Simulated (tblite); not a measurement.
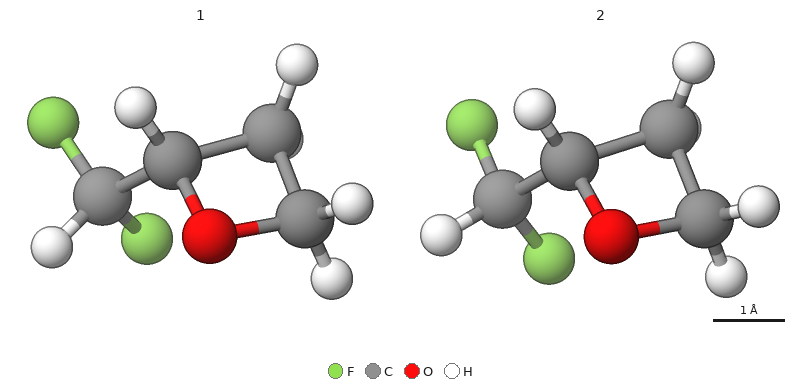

Two geometries of C4H6F2O, drawn at one scale. One is the start of a relaxation, the other its converged end. A ball-and-stick model, seen at a tilt.

Method: GFN2-xTB geometry optimisation, gas phase (tblite). 

Q: Which of the two is the end point?

A: Structure 1 is the relaxed one. Over 48 geometry steps the energy falls by 0.085 eV. The largest moves after the best rigid fit, 0.35 Å, are those of F atoms. Largest moves by element: F 0.35 Å, H 0.23 Å, C 0.08 Å, O 0.06 Å. Some distances before and after: C–O 1.457 → 1.423 Å, C–F 1.373 → 1.355 Å, C–C 1.549 → 1.533 Å, C–C 1.517 → 1.530 Å. Bond angles that change, for instance: C–C–H 111.2° → 107.4°, C–C–H 113.2° → 116.5°, C–C–H 113.5° → 111.5°. The run took 0.19 s on 1 thread of Arm Neoverse V1 (shared host).
